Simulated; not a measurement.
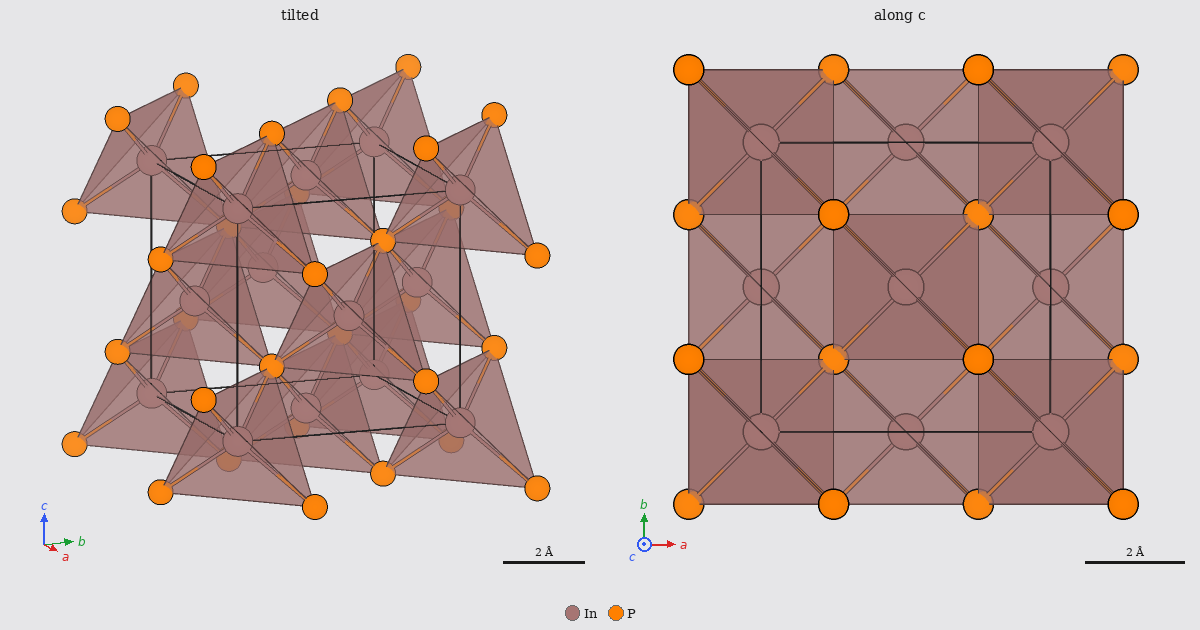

Drawn in the polyhedral manner and seen slightly off an axis and along the c axis. The conventional unit cell is drawn as a box. Some neighbours outside the box are added.

InP, space group F-43m (No. 216), a = 5.91 Å, b = 5.91 Å, c = 5.91 Å, α = 90.00°, β = 90.00°, γ = 90.00°.

Theory: DFT, r2SCAN, plane waves, PAW. Numerical settings: E_cut = 500 eV, k-points about 0.31 Å⁻¹ apart, no spin polarisation.

Does it come out as a metal, or with a gap?

A semiconductor at this level, with a gap of 1.02 eV, direct.

Give the high-frequency dielectric constant.

ε∞ averages 9.7.

Starting structure: a structure type filled with these elements by a generator (whether the compound takes this form wasn't checked). Earlier steps of the study may have refined or changed the cell and positions. It was run through an electronic-structure code as a DFT input.

The run behind this (2 atoms in its input) needed 35 s on 2 threads of AMD EPYC 7R13 (Zen 3), with a peak memory of 1.1 GiB. The host was shared with other jobs. The program was a development build.
